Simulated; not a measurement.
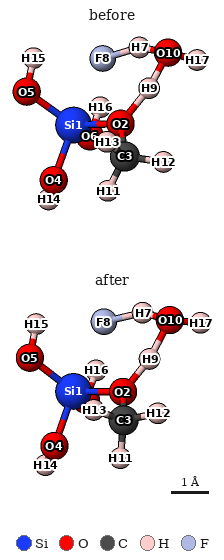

The structure of CH₉FO₅Si before (top) and after (bottom) a saddle-point search, at one scale.

Style: ball-and-stick. Shown from a free direction.

The reaction that was planned forms Si1–F8, H7–O10, O2–H9 and breaks Si1–O2, H7–F8, H9–O10 (atoms numbered from 1 in input order).

Level of theory: RKS PBE0-D4/def2-TZVP.

Input
```yaml
crystal:
  periodic: [false, false, false]
  atoms:
    - {symbol: Si, position_ang: [0.663543, 0.767917, 0.490595]}
    - {symbol: O, position_ang: [-0.023630, -0.552433, -0.446782]}
    - {symbol: C, position_ang: [0.715878, -1.346063, -1.363980]}
    - {symbol: O, position_ang: [2.261465, 0.360675, 0.211354]}
    - {symbol: O, position_ang: [0.571606, 2.228952, -0.274350]}
    - {symbol: O, position_ang: [0.648511, 0.566840, 2.139738]}
    - {symbol: H, position_ang: [-2.119647, 0.294931, 0.290570]}
    - {symbol: F, position_ang: [-1.344024, 1.130773, 0.827895]}
    - {symbol: H, position_ang: [-1.274934, -0.714253, -0.470239]}
    - {symbol: O, position_ang: [-2.394265, -0.598495, -0.286265]}
    - {symbol: H, position_ang: [1.764442, -1.380556, -1.047839]}
    - {symbol: H, position_ang: [0.287555, -2.359784, -1.374794]}
    - {symbol: H, position_ang: [0.655237, -0.915875, -2.376037]}
    - {symbol: H, position_ang: [2.770075, 0.374217, 1.026712]}
    - {symbol: H, position_ang: [-0.321627, 2.581924, -0.205236]}
    - {symbol: H, position_ang: [-0.201080, 0.832724, 2.506110]}
    - {symbol: H, position_ang: [-2.659104, -1.271394, 0.352649]}
basis:
  gaussian: {orbitals: def2-TZVP}
hamiltonian: {xc: pbe0, dispersion: d4}
saddle:
  f_tol: 0.01
  max_steps: 50
  order_check: false
  mode_guess:
    - [-0.2305, 0.1261, 0.1210]
    - [-0.1392, -0.0560, -0.0315]
    - [-0.0531, -0.0289, -0.0230]
    - [-0.2201, -0.0223, -0.0010]
    - [0.0428, 0.0571, -0.0721]
    - [0.0614, -0.0098, 0.1187]
    - [-0.2599, -0.3248, -0.1835]
    - [0.4764, 0.0054, 0.0069]
    - [0.5524, 0.1002, -0.0225]
    - [-0.0472, 0.0369, 0.0275]
    - [-0.0733, 0.0495, 0.0531]
    - [-0.0106, -0.0371, -0.0239]
    - [-0.0188, -0.0006, -0.0076]
    - [-0.1209, 0.0037, -0.0552]
    - [0.0477, 0.0702, -0.0402]
    - [0.0450, -0.0181, 0.0959]
    - [-0.0523, 0.0486, 0.0373]
```

Q: What changed between the two?

A: The relaxation stopped without meeting its thresholds, so the last structure isn't shown to be converged. H12 moves most after the best rigid fit: 0.49 Å. Largest moves by element: H 0.49 Å, O 0.16 Å, F 0.06 Å, C 0.05 Å, Si 0.04 Å. Among the contacts that change: Si1–F8 2.068 → 2.160 Å, O2–H9 1.262 → 1.172 Å, H9–O10 1.140 → 1.222 Å, H7–F8 1.261 → 1.304 Å. Among the angles between lasting bonds that change: H9–O10–H17 107.8° → 112.8°, O2–H9–O10 163.2° → 166.5°, Si1–O4–H14 111.1° → 113.6°. Among other motions, groups turn about O2–C3 by about 25°. The search stopped after 50 steps with a largest force component of 0.021 eV/Å and a curvature of −4.41 eV/Å² along the mode that it followed. The run took about 240 s of wall time on a shared GPU.

Hardware: one NVIDIA H100 GPU, with 2 threads (processor not recorded). The GPU was shared with other jobs. The program was a development build.
